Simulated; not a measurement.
# Pulling apart: O, between Ni (111) faces with pyramids, part 2 of 7

When does the contact break, and what does it conduct before?

DFT PBE, plane waves, PAW; relaxation of a junction, electrodes held but for their tips (the session's first sound run).

So far. Step 2 (Relaxation of the scattering region, displacement 0 Å): The largest force component on a free atom ends at 0.030 eV/Å, under the limit of 0.05. The apex atoms end 3.50 Å apart, and their nearest bridge atoms lie at 1.75 Å (Ni–O) and 1.75 Å (Ni–O).

**3. Transmission, displacement 0 Å**

This step: DFT PBE, plane waves, PAW; transmission of a junction between electrodes.

The cell is now read as a scatterer between two semi-infinite leads, named by two sites one period apart. The scattering states in its self-consistent potential are matched to the leads' states at each energy. A mesh across the current samples the surface zone of the faces.

input.yaml

```yaml
crystal:
  lattice:
    - [7.4670476093, 0.0, 0.0]
    - [3.7335238047, 6.4666529209, 0.0]
    - [0.0, 0.0, 21.6159383153]
  atoms:
    - { symbol: Ni, position: [0.722222222, 0.722222222, 2.0e-10], spin: 0.8 }
    - { symbol: Ni, position: [0.722222222, 0.055555556, 2.0e-10], spin: 0.8 }
    - { symbol: Ni, position: [0.722222222, 0.388888889, 2.0e-10], spin: 0.8 }
    - { symbol: Ni, position: [0.055555556, 0.722222222, 2.0e-10], spin: 0.8 }
    - { symbol: Ni, position: [0.0555555557, 0.0555555557, 2.0e-10], spin: 0.8 }
    - { symbol: Ni, position: [0.0555555557, 0.3888888887, 2.0e-10], spin: 0.8 }
    - { symbol: Ni, position: [0.388888889, 0.722222222, 2.0e-10], spin: 0.8 }
    - { symbol: Ni, position: [0.3888888887, 0.0555555557, 2.0e-10], spin: 0.8 }
    - { symbol: Ni, position: [0.388888889, 0.388888889, 2.0e-10], spin: 0.8 }
    - { symbol: Ni, position: [0.8333333333, 0.8333333333, 0.0940173367], spin: 0.8 }
    - { symbol: Ni, position: [0.833333333, 0.166666667, 0.0940173367], spin: 0.8 }
    - { symbol: Ni, position: [0.833333333, 0.5, 0.0940173367], spin: 0.8 }
    - { symbol: Ni, position: [0.166666667, 0.833333333, 0.0940173367], spin: 0.8 }
    - { symbol: Ni, position: [0.1666666667, 0.1666666667, 0.0940173367], spin: 0.8 }
    - { symbol: Ni, position: [0.166666667, 0.5, 0.0940173367], spin: 0.8 }
    - { symbol: Ni, position: [0.5, 0.833333333, 0.0940173367], spin: 0.8 }
    - { symbol: Ni, position: [0.5, 0.166666667, 0.0940173367], spin: 0.8 }
    - { symbol: Ni, position: [0.5, 0.5, 0.0940173367], spin: 0.8 }
    - { symbol: Ni, position: [0.9444444443, 0.9444444443, 0.1880346732], spin: 0.8 }
    - { symbol: Ni, position: [0.944444444, 0.277777778, 0.1880346732], spin: 0.8 }
    - { symbol: Ni, position: [0.9444444443, 0.6111111113, 0.1880346732], spin: 0.8 }
    - { symbol: Ni, position: [0.277777778, 0.944444444, 0.1880346732], spin: 0.8 }
    - { symbol: Ni, position: [0.277777778, 0.277777778, 0.1880346732], spin: 0.8 }
    - { symbol: Ni, position: [0.277777778, 0.611111111, 0.1880346732], spin: 0.8 }
    - { symbol: Ni, position: [0.6111111113, 0.9444444443, 0.1880346732], spin: 0.8 }
    - { symbol: Ni, position: [0.611111111, 0.277777778, 0.1880346732], spin: 0.8 }
    - { symbol: Ni, position: [0.611111111, 0.611111111, 0.1880346732], spin: 0.8 }
    - { symbol: Ni, position: [0.3945099765, 0.3945099765, 0.2791970119], spin: 0.9 }
    - { symbol: Ni, position: [0.710980047, 0.3945099765, 0.2791970119], spin: 0.9 }
    - { symbol: Ni, position: [0.3945099765, 0.710980047, 0.2791970119], spin: 0.9 }
    - { symbol: Ni, position: [0.5, 0.5, 0.3719740082], spin: 0.8 }
    - { symbol: O, position: [0.5, 0.5, 0.4529913317], spin: 0.26 }
    - { symbol: Ni, position: [0.5, 0.5, 0.5340086552], spin: 0.8 }
    - { symbol: Ni, position: [0.6054900235, 0.6054900235, 0.6267856515], spin: 0.9 }
    - { symbol: Ni, position: [0.289019953, 0.6054900235, 0.6267856515], spin: 0.9 }
    - { symbol: Ni, position: [0.6054900235, 0.289019953, 0.6267856515], spin: 0.9 }
    - { symbol: Ni, position: [0.388888889, 0.388888889, 0.7179479902], spin: 0.8 }
    - { symbol: Ni, position: [0.388888889, 0.722222222, 0.7179479902], spin: 0.8 }
    - { symbol: Ni, position: [0.3888888887, 0.0555555557, 0.7179479902], spin: 0.8 }
    - { symbol: Ni, position: [0.722222222, 0.388888889, 0.7179479902], spin: 0.8 }
    - { symbol: Ni, position: [0.722222222, 0.722222222, 0.7179479902], spin: 0.8 }
    - { symbol: Ni, position: [0.722222222, 0.055555556, 0.7179479902], spin: 0.8 }
    - { symbol: Ni, position: [0.0555555557, 0.3888888887, 0.7179479902], spin: 0.8 }
    - { symbol: Ni, position: [0.055555556, 0.722222222, 0.7179479902], spin: 0.8 }
    - { symbol: Ni, position: [0.0555555557, 0.0555555557, 0.7179479902], spin: 0.8 }
    - { symbol: Ni, position: [0.5, 0.5, 0.8119653267], spin: 0.8 }
    - { symbol: Ni, position: [0.5, 0.833333333, 0.8119653267], spin: 0.8 }
    - { symbol: Ni, position: [0.5, 0.166666667, 0.8119653267], spin: 0.8 }
    - { symbol: Ni, position: [0.833333333, 0.5, 0.8119653267], spin: 0.8 }
    - { symbol: Ni, position: [0.8333333333, 0.8333333333, 0.8119653267], spin: 0.8 }
    - { symbol: Ni, position: [0.833333333, 0.166666667, 0.8119653267], spin: 0.8 }
    - { symbol: Ni, position: [0.166666667, 0.5, 0.8119653267], spin: 0.8 }
    - { symbol: Ni, position: [0.166666667, 0.833333333, 0.8119653267], spin: 0.8 }
    - { symbol: Ni, position: [0.1666666667, 0.1666666667, 0.8119653267], spin: 0.8 }
    - { symbol: Ni, position: [0.611111111, 0.611111111, 0.9059826632], spin: 0.8 }
    - { symbol: Ni, position: [0.6111111113, 0.9444444443, 0.9059826632], spin: 0.8 }
    - { symbol: Ni, position: [0.611111111, 0.277777778, 0.9059826632], spin: 0.8 }
    - { symbol: Ni, position: [0.9444444443, 0.6111111113, 0.9059826632], spin: 0.8 }
    - { symbol: Ni, position: [0.9444444443, 0.9444444443, 0.9059826632], spin: 0.8 }
    - { symbol: Ni, position: [0.944444444, 0.277777778, 0.9059826632], spin: 0.8 }
    - { symbol: Ni, position: [0.277777778, 0.611111111, 0.9059826632], spin: 0.8 }
    - { symbol: Ni, position: [0.277777778, 0.944444444, 0.9059826632], spin: 0.8 }
    - { symbol: Ni, position: [0.277777778, 0.277777778, 0.9059826632], spin: 0.8 }
magnetization:
  spin_polarized: true
kpoints:
  mp_grid: { grid: [4, 4, 1] }
scf:
  occupations: { method: fermi_dirac, width: 0.1 }
hamiltonian:
  xc: pbe
output:
  transmission:
    leads: [[54, 0]]
    e_range: [-0.42, 0.42]
    de: 0.035
    kmesh: [4, 4]
  write_potential: true
  write_density: true
  volumetric_format: npy
```

The run is started by

```sh
dft run input.yaml --threads 16 --pin off --max-ram 61440MiB --backend cuda --events-out ev --progress --plain --runs-dir out
```

Numbers of over 12 decimals in the logs are rounded to 6 here.

Log:

```text
[...]
Crystal: 63 atoms, lattice volume = 1043.765 Å³
Basis set: ecut = 420 eV, 20401 PW (Γ)
Bands: 704, of which v1, the nominal top of the filled ones, is band 561 counted from 1 (560 counted from 0)
Symmetry: 12 space group operations
[...]
k-points: 4 of 16
[...]
Starting moments: Σ|m| = 50.46 μB on 63 of 63 sites
[...]
SCF iter   1: F=—  HF=-362560.493031 eV  |F-HF|=—  |Δ(HF+E_count)|=         —  Δρ=3.86e-2 (↑3.49e-2 ↓3.86e-2)  dr2=2.12e2  dr2_m=4.43e0  M=48.626 μB ∫|m|=52.591 μB  β_m=0.30  ethr=3.10e-3  ⟨swp⟩=6.1  Hψ=22156  notcnv=0  defer=306
[...]
SCF iter   6: F=—  HF=-362595.027720 eV  |F-HF|=—  |Δ(HF+E_count)|=    6.75e0  Δρ=1.11e-2 (↑1.11e-2 ↓8.72e-3)  dr2=1.55e0  dr2_m=4.32e-1  M=47.749 μB ∫|m|=52.090 μB  β_m=0.19  ethr=1.72e-3  ⟨swp⟩=2.0  Hψ=7937  notcnv=0  defer=710
[...]
SCF iter  37: F=—  HF=-362613.819014 eV  |F-HF|=—  |Δ(HF+E_count)|=   4.27e-8  Δρ=3.38e-6 (↑1.44e-6 ↓3.38e-6)  dr2=2.64e-7  dr2_m=2.11e-8  M=42.161 μB ∫|m|=47.921 μB  β_m=0.19  ethr=6.25e-12  ⟨swp⟩=2.0  Hψ=10230  notcnv=0  defer=721
[...]
SCF iter  39: F=-362613.819014 eV  HF=-362613.819014 eV  |F-HF|=2.22e-8  |Δ(HF+E_count)|=   1.46e-9  Δρ=8.51e-7 (↑4.28e-7 ↓8.51e-7)  dr2=2.39e-8  dr2_m=9.90e-10  M=42.161 μB ∫|m|=47.921 μB  ethr=1.39e-12  ⟨swp⟩=9.8  Hψ=27269  notcnv=0
SCF 1 converged in 39 iterations: F = -362613.819014 eV  dr2 = 2.39e-8
[...]
SCF converged after 39 iterations
[...]
--- Transmission ---
  basis      : 421 plane waves across, 32 finite elements along
  points     : 4, standing for a mesh of 4 x 4
  on the GPU : 4 up, 4 down of these points
  filling    : by the input's occupations and mesh, since the crystals that have channels conduct as metals do. If one of these is a semiconductor, that mesh has misplaced its level
  energies   : 25 from -0.420000 to 0.420000 eV about the Fermi level, 0.035000 eV apart; the leads are filled to 0.000000 eV, and channels, transmission and decay are at 0.000000 eV
  crystal 0  : Ni9, at the sites [54, 0], period 2.0323 Å, over 12.19 Å; its Hamiltonian steps by up to 15.2 meV
    offset         : up to 0.0000 Å between an atom of the period and one for which it stands
    filled         : 5.3 meV under the level at which it is neutral
    channels       : 5.812500e0 up, 1.400000e1 down
    conductance    : 1.6557e15 S/m² at 300 K; may be off by some 1.2 % by where its bands' edges are placed, 6.8 % from the k-mesh, 0.4 % from the distance to neutral
  junction   : crystal 0 to crystal 0, -0.33 to 19.26 Å
    transmission   : 4.821364e-1 up, 1.104509e0 down
    conductance    : 1.4347e14 S/m² at 300 K (1.3141e14 on every other point, 1.3923e14 on every other energy)
    error estimate : 3.0 % from the energy spacing and 112.3 % from band edges of the leads and from resonances (wavevectors taken as independent; lower de), 13.0 % from the k-mesh, 15.2 % from the steps of its leads' Hamiltonians or their offsets (lay more layers), 1.5 % from the distance to neutral
    resistance     : 6.3540e-3 Ω µm² beyond half of each lead's own
```

Elapsed: 1.9 min, on 1 × NVIDIA GB200 with 16 threads of Arm Neoverse V2, shared host; peak memory 7.3 GiB.

The column dr2 measures how far the density is from self-consistency, as an energy; F and HF (Harris–Foulkes) agree once it is small.

Numbers from this step:

* energy at zero smearing: -362612.0658 eV
* total moment: 42.16 μB
* absolute moment: 47.97 μB
* transmission at the Fermi level, spin up: 0.4821
* transmission at the Fermi level, spin down: 1.105
* channels at the energy nearest the Fermi level, spin up: 5.812
* channels at the energy nearest the Fermi level, spin down: 14
* potential step in the lower lead: 15.2 meV
* conductance of the junction: 0.8941 G₀
* conductance of the bulk lead, a 3×3 cell, mean over the mesh: 10.32 G₀

Table of transmission by energy, zero at the Fermi level:

```tsv
energy (eV)	spin up	spin down
-0.420	2.07	2.25
-0.385	1.51	2.44
-0.315	1.05	2.41
-0.280	0.931	2.32
-0.210	0.738	1.40
-0.175	0.649	1.31
-0.140	0.590	1.43
-0.070	0.503	1.20
-0.035	0.492	1.09
0.000	0.482	1.10
0.035	0.474	1.53
0.070	0.463	1.88
0.140	0.432	2.38
0.175	0.415	2.04
0.210	0.4	2.03
0.280	0.373	1.30
0.315	0.361	1.25
0.385	0.337	1.44
0.420	0.329	1.59
```

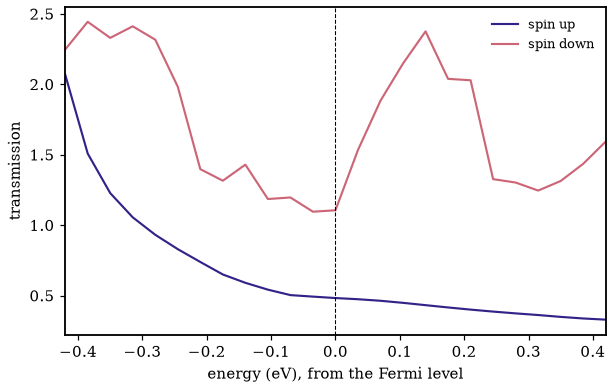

Transmission against energy.

The open channels of the lead by energy, zero at the Fermi level:

```tsv
energy (eV)	spin up	spin down
-0.420	4.94	12.5
-0.315	5.06	14.8
-0.245	5.06	15.5
-0.140	5.81	13.2
-0.035	5.81	13.6
0.000	5.81	14
0.035	5.81	15.5
0.140	5.81	14.6
0.245	5.81	10.7
0.315	5.81	9.19
0.420	6.56	5.06
```

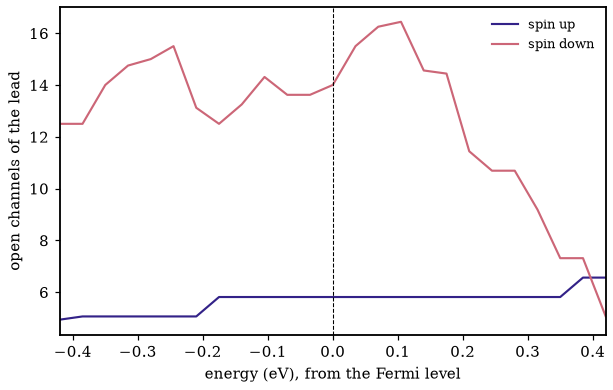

Open channels of the lead, plotted against energy.

The planar mean of the electrostatic potential energy, less the Fermi level oscillates, so the rows of the table below give means over windows of 2.16 Å about each position, cut where the curve ends. Its maxima inside the range that stand out by 2 % of the span (Å: eV): 1.0: -0.309, 3.0: -0.291, 5.2: 1.26, 7.2: 3.55, 9.2: 4.81, 10.5: 4.89, 12.2: 3.44, 14.4: 1.26, 16.4: -0.663, 18.6: -0.324, 20.6: -0.312. Its minima: 2.0: -20.8, 4.0: -20.7, 6.1: -3.93, 7.9: 2.15, 9.8: 4.10, 11.5: 2.13, 13.5: -3.94, 15.4: -20.2, 17.6: -20.7, 19.6: -20.8.

Table of planar mean of the electrostatic potential energy, less the Fermi level by z; means over each step:

```tsv
z (Å)	planar mean of the electrostatic potential energy, less the Fermi level (eV)
1.08	-11.0
3.24	-10.8
5.40	-3.57
7.56	2.48
9.72	4.49
11.88	2.78
14.04	-2.54
16.20	-10.6
18.36	-10.9
20.52	-10.4
```

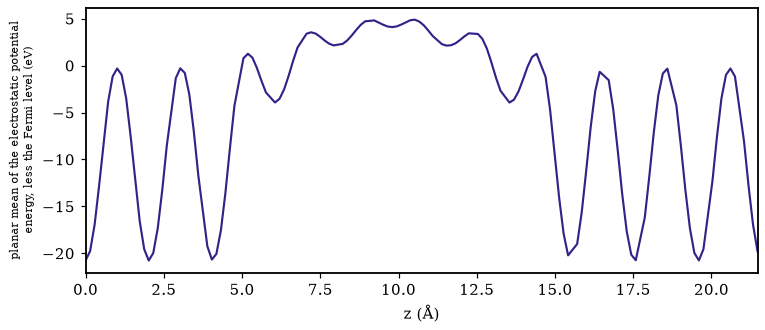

Planar mean of the electrostatic potential energy, less the Fermi level against z.

Site moment by element, in μB:

```tsv
element	atoms	mean	spread (r.m.s.)	least	largest
Ni	62	0.710	0.067	0.659	0.896
O	1	0.256	0.000	0.256	0.256
```

The atoms farthest from the mean of their element:

```tsv
atom	x, y, z (Å)	site moment (μB)
Ni35	4.42, 3.92, 13.55	0.896
Ni29	6.78, 2.55, 6.04	0.896
Ni36	5.60, 1.87, 13.55	0.896
Ni30	5.60, 4.60, 6.04	0.896
Ni28	4.42, 2.55, 6.04	0.896
Ni34	6.78, 3.92, 13.55	0.896
Ni31	5.60, 3.23, 8.04	0.806
Ni33	5.60, 3.23, 11.54	0.806
```

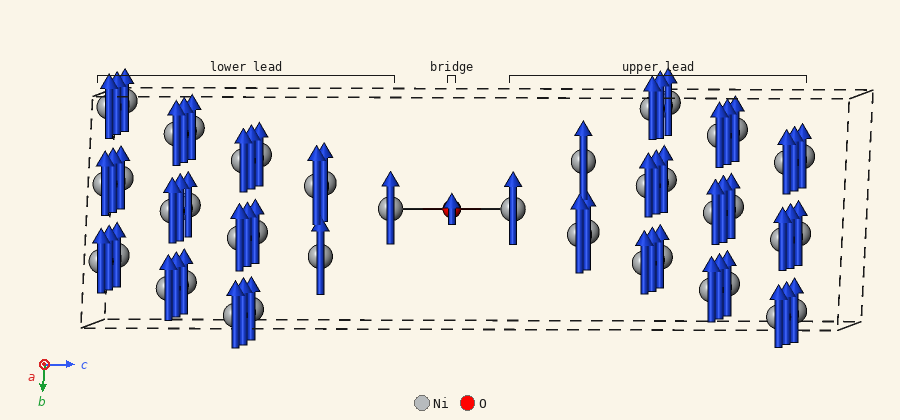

Site moment as arrows, the longest 0.896 μB. Up and down stand for the sign. Arrows give size and sign along the axis of quantisation, drawn up and down the page. Each arrow also spans its atom, so small moments look longer than they are.

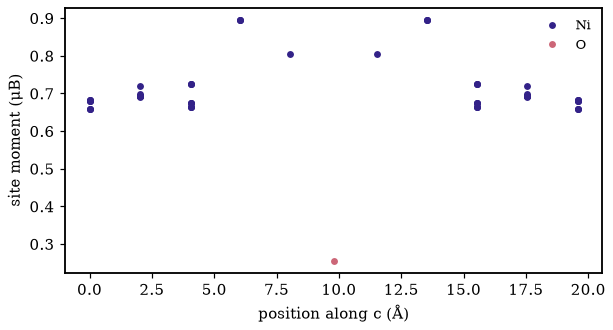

Site moment along the cell.

By hand: the program gives 1.4347 × 10^14 S/m² over the cell's cross-section of 48.29 Å² = 4.829 × 10^-19 m², so one cell conducts 6.928 × 10^-5 S. Divided by G0 = 2e²/h = 7.748 × 10^-5 S this is 0.894 G0, a resistance of 14.4 kΩ.

The conductance is 0.894 G₀. The lead's Hamiltonian steps by 15.2 meV, which the program lets pass, though it counts in the error estimate. The largest term of the program's error estimate is 112 %, from band edges of the leads and from resonances.

(Continued in part 3 of 7.)

[Logs are printed without paths, hosts, clocks, repeated set-up lines and the standing remarks that a program may print on its own settings, such as how far it seeks lower states.]

[Hosts, paths, dates, database ids (printed as entryN), source tags and the programs' standing remarks are cut or masked in the printed files.]
